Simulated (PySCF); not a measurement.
# Run report: Si$_{5}$H$_{12}$, geometry relaxation

System: Si$_{5}$H$_{12}$.
Method: PBE0-D3(BJ)/def2-SVP geometry optimisation from a GFN2-xTB Hessian, gas phase (PySCF 2.14.0).

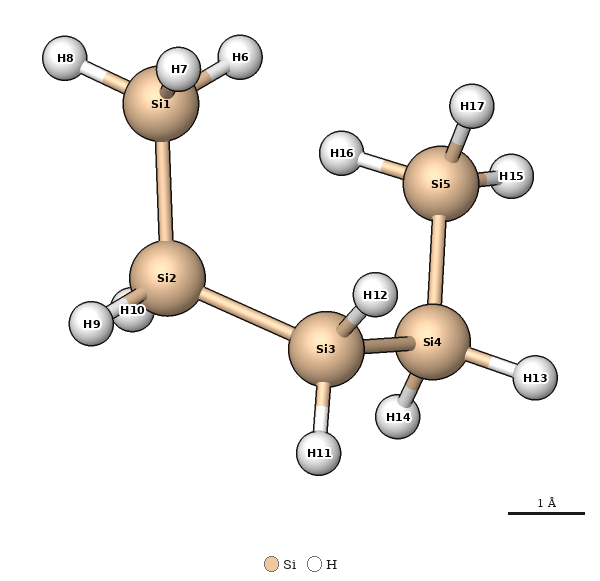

Figure 1. The structure as given in the input (ball-and-stick view, seen at a tilt; atoms are numbered from 1 in the order of the input). Bond lengths as drawn: H–Si 1.46 to 1.47 Å and Si–Si 2.31 to 2.33 Å.

## Input
```
{"job": {"kind": "geom", "xc": "PBE0", "basis": "def2-SVP", "d3": "d3bj", "grid": 1, "maxiter": 40}, "charge": 0, "multiplicity": 1}
Si     2.549477     1.063088    -0.028700
Si     1.685078    -0.998357     0.559739
Si    -0.130377    -1.708966    -0.707388
Si    -2.160190    -0.769328    -0.068080
Si    -2.100029     1.527634     0.187206
H      1.482086     2.064684    -0.112216
H      3.189257     1.022660    -1.346418
H      3.553222     1.596259     0.895112
H      2.757696    -2.006350     0.565123
H      1.263349    -0.965887     1.972666
H     -0.212152    -3.177164    -0.755318
H      0.126773    -1.351945    -2.114879
H     -3.241026    -1.141775    -0.995740
H     -2.590585    -1.388652     1.197462
H     -3.382683     2.148591     0.522975
H     -1.167468     1.909894     1.252420
H     -1.629425     2.187644    -1.033874
```

The first line tells a small driver script what to run in PySCF; the rest is the geometry in Å.

Run as:
```bash
OMP_NUM_THREADS=1 python <driver script> task.json out
```

## Output
```
step      E/eV     max force
  0    -39554.32067   0.6623
  1    -39554.52424   0.1819
  2    -39554.53947   0.1504
  3    -39554.54211   0.0773
  4    -39554.54307   0.0652
  5    -39554.54316   0.0418
  6    -39554.54379   0.0482
  7    -39554.54397   0.0294
  8    -39554.54367   0.0625
  9    -39554.54378   0.0473
 10    -39554.54386   0.0378
 11    -39554.54398   0.0275
 12    -39554.54408   0.0215
```

## Trajectory as extended XYZ (Å, eV, eV/Å), 13 frames, from step=0 to step=12
```
17
Properties=species:S:1:pos:R:3:forces:R:3 step=0 energy=-39554.32067
Si    2.5495    1.0631   -0.0287   -0.1130   0.1050  -0.1550
Si    1.6851   -0.9984    0.5597   -0.0800  -0.1040   0.2810
Si   -0.1304   -1.7090   -0.7074    0.0690   0.2220  -0.2590
Si   -2.1602   -0.7693   -0.0681   -0.0460  -0.1160   0.1310
Si   -2.1000    1.5276    0.1872    0.1900   0.1050  -0.0190
H     1.4821    2.0647   -0.1122   -0.5160   0.3370  -0.0040
H     3.1893    1.0227   -1.3464    0.2140  -0.1610  -0.5690
H     3.5532    1.5963    0.8951    0.3800   0.0240   0.5250
H     2.7577   -2.0064    0.5651    0.3750  -0.3510  -0.2220
H     1.2633   -0.9659    1.9727   -0.2260   0.1570   0.4500
H    -0.2122   -3.1772   -0.7553   -0.0790  -0.5100   0.2370
H     0.1268   -1.3519   -2.1149    0.0680   0.2780  -0.4460
H    -3.2410   -1.1418   -0.9957   -0.2320  -0.0730  -0.5040
H    -2.5906   -1.3887    1.1975    0.0040  -0.1280   0.5330
H    -3.3827    2.1486    0.5230   -0.6470   0.0390   0.1360
H    -1.1675    1.9099    1.2524    0.4210   0.0220   0.4500
H    -1.6294    2.1876   -1.0339    0.2160   0.1540  -0.5660
17
Properties=species:S:1:pos:R:3:forces:R:3 step=1 energy=-39554.52424
Si    2.4580    1.0784   -0.0446    0.0110  -0.0120  -0.0250
Si    1.6605   -1.0148    0.6198   -0.0490  -0.0300   0.0250
Si   -0.1095   -1.7039   -0.7540    0.0240   0.0060  -0.0130
Si   -2.1406   -0.7719   -0.0591    0.0140  -0.0640   0.0220
Si   -2.0146    1.5465    0.1860    0.0000   0.0290  -0.0060
H     1.3552    2.0732   -0.0952   -0.1510   0.0860   0.0150
H     3.0551    0.9883   -1.4041    0.0530  -0.0510  -0.1390
H     3.4987    1.5710    0.8956    0.1090   0.0450   0.1180
H     2.7657   -2.0146    0.5735    0.1090  -0.0590  -0.0650
H     1.2011   -0.9526    2.0366   -0.0900   0.0430   0.1200
H    -0.2127   -3.1911   -0.7562   -0.0260  -0.1300   0.0470
H     0.1702   -1.2894   -2.1588    0.0290   0.0930  -0.1130
H    -3.2141   -1.1282   -1.0299   -0.0780   0.0070  -0.1280
H    -2.5269   -1.3726    1.2502    0.0180  -0.0360   0.1380
H    -3.3511    2.1103    0.5161   -0.1420   0.0310   0.0350
H    -1.0717    1.8990    1.2798    0.1100  -0.0030   0.1350
H    -1.5301    2.1843   -1.0656    0.0600   0.0440  -0.1660
17
Properties=species:S:1:pos:R:3:forces:R:3 step=2 energy=-39554.53947
Si    2.4148    1.0813   -0.0535    0.0330   0.0130  -0.1170
Si    1.6180   -1.0064    0.6591   -0.0640   0.0030   0.0690
Si   -0.0981   -1.7116   -0.7909    0.0470   0.1170  -0.0820
Si   -2.1285   -0.7959   -0.0508    0.0000  -0.0270   0.0500
Si   -1.9590    1.5317    0.1891    0.0630   0.0050  -0.0010
H     1.3007    2.0802   -0.0396    0.0420  -0.0110  -0.0130
H     2.9231    0.9474   -1.4624   -0.0450   0.0220   0.1320
H     3.5273    1.5804    0.8172   -0.0490  -0.0270  -0.0200
H     2.7499   -1.9855    0.6647    0.0020  -0.0170   0.0000
H     1.0746   -0.9017    2.0565    0.0350  -0.0120  -0.0750
H    -0.1920   -3.2032   -0.8481    0.0080  -0.0250   0.0130
H     0.2029   -1.2043   -2.1748   -0.0260  -0.0400   0.0930
H    -3.2368   -1.1266   -1.0010   -0.0040  -0.0080  -0.0150
H    -2.4588   -1.3922    1.2861    0.0060   0.0150  -0.0410
H    -3.3000    2.1321    0.4627   -0.0140   0.0020   0.0020
H    -1.0471    1.8454    1.3344   -0.0180   0.0000  -0.0290
H    -1.3981    2.1410   -1.0584   -0.0160  -0.0110   0.0340
17
Properties=species:S:1:pos:R:3:forces:R:3 step=3 energy=-39554.54211
Si    2.4018    1.0904   -0.0687   -0.0600  -0.0160   0.0460
Si    1.6139   -1.0020    0.6436    0.0100   0.0030  -0.0210
Si   -0.1070   -1.7163   -0.7885   -0.0080  -0.0190   0.0360
Si   -2.1357   -0.7949   -0.0530   -0.0060   0.0380  -0.0410
Si   -1.9377    1.5306    0.2126    0.0260  -0.0370   0.0070
H     1.2729    2.0626   -0.1852    0.0040  -0.0020  -0.0070
H     3.0398    0.9396   -1.4089    0.0240  -0.0110  -0.0590
H     3.4082    1.6364    0.8892    0.0340   0.0180   0.0280
H     2.7524   -1.9766    0.6233   -0.0200   0.0120   0.0150
H     1.0904   -0.9099    2.0444    0.0040  -0.0040  -0.0070
H    -0.2000   -3.2116   -0.8029    0.0050   0.0150  -0.0110
H     0.1837   -1.2447   -2.1793    0.0030   0.0050  -0.0150
H    -3.2352   -1.0983   -1.0269    0.0250   0.0010   0.0300
H    -2.4864   -1.4032    1.2696   -0.0050  -0.0070   0.0020
H    -3.2685    2.1358    0.5231   -0.0110   0.0090   0.0070
H    -0.9960    1.8260    1.3384   -0.0190  -0.0030  -0.0230
H    -1.4035    2.1482   -1.0406   -0.0060  -0.0020   0.0130
17
Properties=species:S:1:pos:R:3:forces:R:3 step=4 energy=-39554.54307
Si    2.4299    1.0786   -0.0861    0.0050   0.0100  -0.0340
Si    1.6002   -0.9869    0.6548   -0.0490   0.0180   0.0390
Si   -0.1041   -1.6981   -0.7993    0.0100   0.0000  -0.0010
Si   -2.1403   -0.8007   -0.0568    0.0090   0.0010  -0.0110
Si   -1.9552    1.5203    0.2323   -0.0230  -0.0120   0.0170
H     1.3157    2.0596   -0.2797    0.0260  -0.0380   0.0050
H     3.1191    0.8767   -1.4018   -0.0250   0.0100   0.0530
H     3.4066    1.6442    0.8955   -0.0010   0.0070  -0.0140
H     2.7201   -1.9799    0.6844    0.0070   0.0010   0.0020
H     1.0472   -0.8592    2.0449    0.0190  -0.0030  -0.0580
H    -0.1816   -3.1931   -0.8411   -0.0020   0.0050  -0.0060
H     0.1891   -1.2007   -2.1829   -0.0020  -0.0050   0.0190
H    -3.2377   -1.1079   -1.0291    0.0010   0.0060   0.0070
H    -2.4845   -1.4245    1.2608    0.0000  -0.0040   0.0000
H    -3.2799    2.1105    0.5989    0.0080  -0.0030   0.0030
H    -0.9771    1.8147    1.3246    0.0040  -0.0060   0.0020
H    -1.4745    2.1585   -1.0295    0.0120   0.0140  -0.0240
17
Properties=species:S:1:pos:R:3:forces:R:3 step=5 energy=-39554.54316
Si    2.4278    1.0777   -0.0865    0.0140  -0.0010  -0.0250
Si    1.5875   -0.9791    0.6651   -0.0140  -0.0040   0.0330
Si   -0.1018   -1.6986   -0.8034    0.0180   0.0100  -0.0080
Si   -2.1400   -0.8040   -0.0663    0.0000  -0.0050   0.0040
Si   -1.9470    1.5145    0.2335   -0.0110   0.0140   0.0300
H     1.3154    2.0577   -0.2768   -0.0010  -0.0020  -0.0010
H     3.1042    0.8694   -1.4059   -0.0100  -0.0010   0.0270
H     3.4152    1.6485    0.8810   -0.0040  -0.0010  -0.0020
H     2.7066   -1.9731    0.7200   -0.0040   0.0060  -0.0050
H     1.0201   -0.8379    2.0468    0.0080   0.0000  -0.0410
H    -0.1746   -3.1932   -0.8531   -0.0010   0.0000   0.0020
H     0.1988   -1.1959   -2.1832    0.0000  -0.0010   0.0160
H    -3.2388   -1.1058   -1.0375   -0.0050   0.0040  -0.0060
H    -2.4856   -1.4330    1.2486    0.0030   0.0000   0.0020
H    -3.2597    2.1057    0.6440    0.0260  -0.0140  -0.0080
H    -0.9360    1.7969    1.3009   -0.0210  -0.0070  -0.0160
H    -1.4990    2.1622   -1.0371    0.0030   0.0030  -0.0030
17
Properties=species:S:1:pos:R:3:forces:R:3 step=6 energy=-39554.54379
Si    2.4297    1.0747   -0.1017    0.0020   0.0180  -0.0270
Si    1.5764   -0.9696    0.6709    0.0230  -0.0130   0.0110
Si   -0.1000   -1.6950   -0.8087    0.0080   0.0110  -0.0130
Si   -2.1409   -0.8082   -0.0696   -0.0060  -0.0040   0.0090
Si   -1.9416    1.5071    0.2506    0.0150   0.0070   0.0010
H     1.3139    2.0460   -0.3282    0.0280  -0.0160   0.0040
H     3.1262    0.8423   -1.4077   -0.0190   0.0050   0.0440
H     3.4020    1.6685    0.8695   -0.0240  -0.0140  -0.0190
H     2.6926   -1.9664    0.7493   -0.0160   0.0120  -0.0040
H     0.9946   -0.8097    2.0429    0.0000   0.0020  -0.0150
H    -0.1684   -3.1894   -0.8679    0.0030   0.0010   0.0040
H     0.2051   -1.1819   -2.1836   -0.0030  -0.0030   0.0130
H    -3.2428   -1.0981   -1.0413    0.0020  -0.0010  -0.0040
H    -2.4842   -1.4475    1.2416    0.0010   0.0050  -0.0080
H    -3.2539    2.1011    0.6518    0.0000  -0.0010   0.0000
H    -0.9415    1.7735    1.3313   -0.0060  -0.0020  -0.0070
H    -1.4743    2.1647   -1.0091   -0.0070  -0.0060   0.0110
17
Properties=species:S:1:pos:R:3:forces:R:3 step=7 energy=-39554.54397
Si    2.4310    1.0726   -0.1139    0.0130   0.0000  -0.0090
Si    1.5710   -0.9620    0.6765    0.0070   0.0050   0.0080
Si   -0.0965   -1.6933   -0.8088    0.0020  -0.0020   0.0060
Si   -2.1415   -0.8098   -0.0778   -0.0100   0.0060  -0.0080
Si   -1.9391    1.5022    0.2647    0.0070   0.0050  -0.0100
H     1.3199    2.0441   -0.3541    0.0080  -0.0050   0.0000
H     3.1318    0.8248   -1.4137   -0.0110   0.0040   0.0270
H     3.4005    1.6729    0.8549   -0.0150  -0.0060  -0.0120
H     2.6826   -1.9613    0.7736   -0.0080   0.0070  -0.0010
H     0.9757   -0.7838    2.0403    0.0070  -0.0020  -0.0100
H    -0.1609   -3.1879   -0.8638    0.0010  -0.0030  -0.0020
H     0.2130   -1.1819   -2.1819    0.0010   0.0020  -0.0080
H    -3.2367   -1.0880   -1.0614    0.0080   0.0000   0.0060
H    -2.4954   -1.4586    1.2251   -0.0020  -0.0020   0.0020
H    -3.2492    2.0924    0.6788    0.0000  -0.0010   0.0000
H    -0.9341    1.7574    1.3430    0.0010   0.0000  -0.0040
H    -1.4791    2.1723   -0.9913   -0.0060  -0.0070   0.0150
17
Properties=species:S:1:pos:R:3:forces:R:3 step=8 energy=-39554.54367
Si    2.4303    1.0691   -0.1245   -0.0010   0.0380  -0.0200
Si    1.5633   -0.9546    0.6829   -0.0030   0.0080  -0.0210
Si   -0.0941   -1.6918   -0.8097   -0.0030   0.0020  -0.0010
Si   -2.1428   -0.8102   -0.0860   -0.0020   0.0020   0.0010
Si   -1.9338    1.4978    0.2792   -0.0120   0.0140  -0.0030
H     1.3190    2.0323   -0.4117    0.0470  -0.0400   0.0100
H     3.1630    0.7975   -1.4027   -0.0180   0.0120   0.0400
H     3.3735    1.6927    0.8570   -0.0230  -0.0080  -0.0280
H     2.6705   -1.9552    0.7960    0.0100  -0.0040   0.0040
H     0.9581   -0.7619    2.0380   -0.0050  -0.0010   0.0220
H    -0.1543   -3.1865   -0.8668   -0.0010  -0.0020  -0.0040
H     0.2205   -1.1764   -2.1807   -0.0010  -0.0040  -0.0040
H    -3.2317   -1.0778   -1.0788    0.0010   0.0010   0.0040
H    -2.5065   -1.4681    1.2099   -0.0010  -0.0020  -0.0020
H    -3.2357    2.0835    0.7296    0.0250  -0.0120  -0.0080
H    -0.9040    1.7399    1.3381   -0.0100   0.0000  -0.0110
H    -1.5024    2.1819   -0.9796   -0.0040  -0.0060   0.0200
17
Properties=species:S:1:pos:R:3:forces:R:3 step=9 energy=-39554.54378
Si    2.4306    1.0679   -0.1263   -0.0100   0.0190   0.0200
Si    1.5630   -0.9531    0.6823   -0.0060   0.0010  -0.0340
Si   -0.0937   -1.6925   -0.8098   -0.0100   0.0080  -0.0110
Si   -2.1429   -0.8095   -0.0867    0.0190  -0.0140   0.0200
Si   -1.9334    1.4972    0.2812   -0.0150  -0.0040  -0.0140
H     1.3221    2.0296   -0.4108   -0.0030   0.0000  -0.0030
H     3.1610    0.7984   -1.4012    0.0170  -0.0060  -0.0280
H     3.3737    1.6916    0.8514    0.0040   0.0060   0.0060
H     2.6691   -1.9528    0.7986    0.0240  -0.0190   0.0040
H     0.9577   -0.7579    2.0356   -0.0170   0.0030   0.0440
H    -0.1542   -3.1871   -0.8668   -0.0010  -0.0010  -0.0010
H     0.2208   -1.1779   -2.1817   -0.0030  -0.0060   0.0060
H    -3.2303   -1.0769   -1.0793   -0.0150   0.0000  -0.0110
H    -2.5084   -1.4683    1.2089    0.0030   0.0020  -0.0090
H    -3.2359    2.0803    0.7267   -0.0050   0.0040   0.0050
H    -0.9080    1.7399    1.3411    0.0140   0.0010   0.0190
H    -1.4984    2.1832   -0.9731    0.0030   0.0060  -0.0110
17
Properties=species:S:1:pos:R:3:forces:R:3 step=10 energy=-39554.54386
Si    2.4323    1.0684   -0.1335   -0.0040   0.0130   0.0010
Si    1.5565   -0.9473    0.6838   -0.0070  -0.0080   0.0310
Si   -0.0935   -1.6930   -0.8152   -0.0030  -0.0030   0.0070
Si   -2.1432   -0.8122   -0.0907    0.0020  -0.0030   0.0030
Si   -1.9290    1.4930    0.2900    0.0000  -0.0050   0.0090
H     1.3249    2.0267   -0.4368    0.0060  -0.0090  -0.0020
H     3.1764    0.7889   -1.4005    0.0000   0.0000   0.0000
H     3.3652    1.7023    0.8482   -0.0010   0.0010   0.0010
H     2.6630   -1.9481    0.8214   -0.0160   0.0120  -0.0050
H     0.9371   -0.7387    2.0341    0.0180  -0.0090  -0.0320
H    -0.1526   -3.1880   -0.8712    0.0010   0.0030   0.0020
H     0.2214   -1.1812   -2.1874    0.0020   0.0030   0.0000
H    -3.2323   -1.0704   -1.0854    0.0010   0.0000   0.0000
H    -2.5103   -1.4784    1.2004    0.0030   0.0030  -0.0060
H    -3.2272    2.0763    0.7485   -0.0010   0.0000   0.0020
H    -0.8956    1.7264    1.3464   -0.0030  -0.0010  -0.0010
H    -1.5001    2.1871   -0.9621    0.0020   0.0030  -0.0100
17
Properties=species:S:1:pos:R:3:forces:R:3 step=11 energy=-39554.54398
Si    2.4300    1.0695   -0.1284    0.0040   0.0160  -0.0110
Si    1.5630   -0.9533    0.6818    0.0000   0.0040  -0.0080
Si   -0.0944   -1.6944   -0.8101    0.0010  -0.0050   0.0040
Si   -2.1423   -0.8081   -0.0901   -0.0120   0.0040  -0.0100
Si   -1.9319    1.4979    0.2856    0.0020   0.0030   0.0090
H     1.3174    2.0207   -0.4384    0.0180  -0.0140   0.0010
H     3.1822    0.7923   -1.3929   -0.0120   0.0090   0.0230
H     3.3546    1.7096    0.8588   -0.0140  -0.0080  -0.0150
H     2.6724   -1.9512    0.7998    0.0050  -0.0060  -0.0010
H     0.9571   -0.7602    2.0372   -0.0050   0.0010   0.0110
H    -0.1586   -3.1892   -0.8608    0.0000  -0.0010   0.0000
H     0.2209   -1.1881   -2.1838    0.0030   0.0040  -0.0070
H    -3.2304   -1.0667   -1.0869    0.0090  -0.0020   0.0070
H    -2.5121   -1.4718    1.2007   -0.0010  -0.0010   0.0050
H    -3.2302    2.0795    0.7471    0.0030  -0.0030  -0.0020
H    -0.8970    1.7349    1.3401   -0.0030   0.0010  -0.0050
H    -1.5077    2.1907   -0.9696    0.0000  -0.0010   0.0020
17
Properties=species:S:1:pos:R:3:forces:R:3 step=12 energy=-39554.54408
Si    2.4265    1.0687   -0.1286   -0.0010   0.0190  -0.0010
Si    1.5622   -0.9549    0.6819   -0.0070   0.0030  -0.0100
Si   -0.0944   -1.6947   -0.8116    0.0030   0.0050  -0.0080
Si   -2.1414   -0.8074   -0.0891    0.0040  -0.0020   0.0060
Si   -1.9287    1.4984    0.2861   -0.0010   0.0000  -0.0040
H     1.3129    2.0154   -0.4485    0.0160  -0.0140   0.0030
H     3.1868    0.7921   -1.3873   -0.0040   0.0030   0.0090
H     3.3427    1.7139    0.8627   -0.0110  -0.0040  -0.0120
H     2.6714   -1.9527    0.7999    0.0080  -0.0060   0.0000
H     0.9551   -0.7618    2.0370   -0.0030   0.0010   0.0100
H    -0.1589   -3.1893   -0.8658    0.0000  -0.0010   0.0000
H     0.2224   -1.1842   -2.1845   -0.0020  -0.0040   0.0070
H    -3.2303   -1.0681   -1.0829   -0.0040  -0.0010  -0.0030
H    -2.5086   -1.4695    1.2037    0.0000  -0.0010   0.0000
H    -3.2260    2.0799    0.7490   -0.0020   0.0000   0.0010
H    -0.8921    1.7361    1.3380    0.0020   0.0000   0.0020
H    -1.5066    2.1900   -0.9702    0.0000   0.0010   0.0000
```

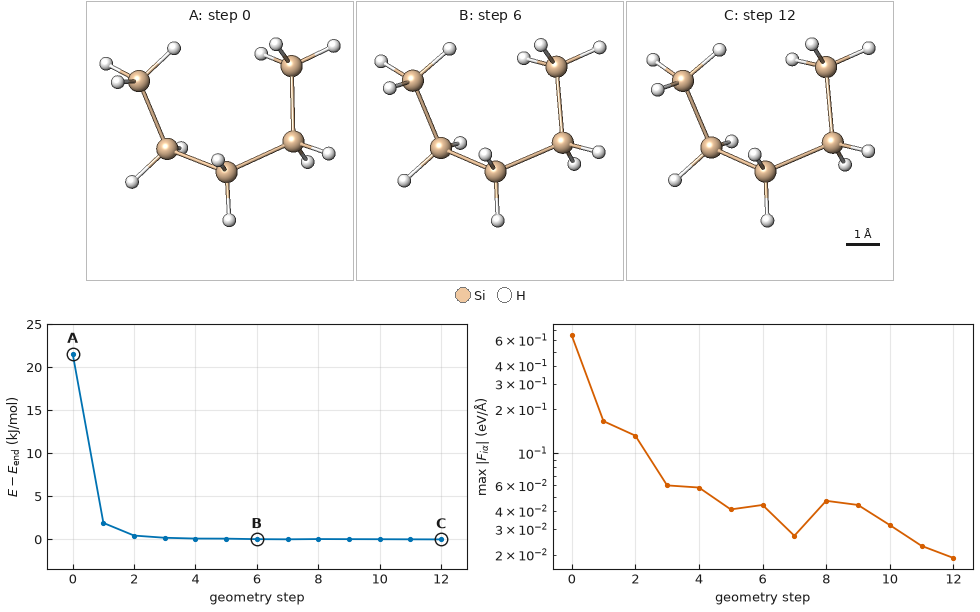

Figure 2. Frames of the relaxation (ball-and-stick view, seen on its broad side) above the curves, on which the letters mark them (steps are counted from 0).

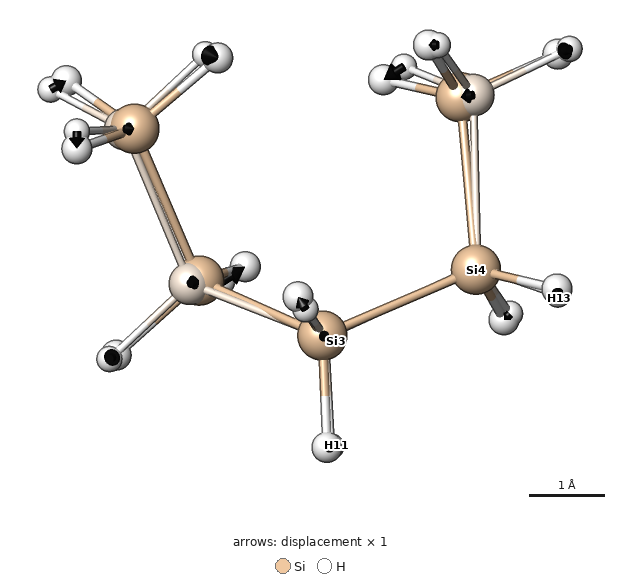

Figure 3. Start (faint) and end (solid) with the displacements as black arrows, at true length (ball-and-stick view, seen on its broad side). The two geometries are laid on each other by the best rigid fit. The largest moves after the best rigid fit, 0.38 Å, are those of H6 and H10. By element the largest moves are H 0.38 Å, Si 0.20 Å. Distances before and after: Si4–Si5 2.312 → 2.346 Å, Si1–Si2 2.312 → 2.345 Å, Si1–H8 1.465 → 1.496 Å, Si1–H6 1.466 → 1.496 Å. Among the angles that change: Si1–Si2–Si3 115.2° → 108.2°, Si2–Si3–Si4 114.1° → 107.5°, H13–Si4–H14 102.7° → 108.5°. After 12 geometry steps the energy has fallen by 21.6 kJ/mol. The largest force component goes from 0.65 to 0.019 eV/Å. (Atoms are counted from 1 in the order of the input.)

## Summary

```csv
quantity,value
outcome,converged
total energy,−1453.602696 hartree
hardware,"1 CPU thread, shared host"
wall time,2.2 min
peak memory,0.59 GiB
```

Hardware used: one thread of Arm Neoverse V1. The machine was shared with other jobs.
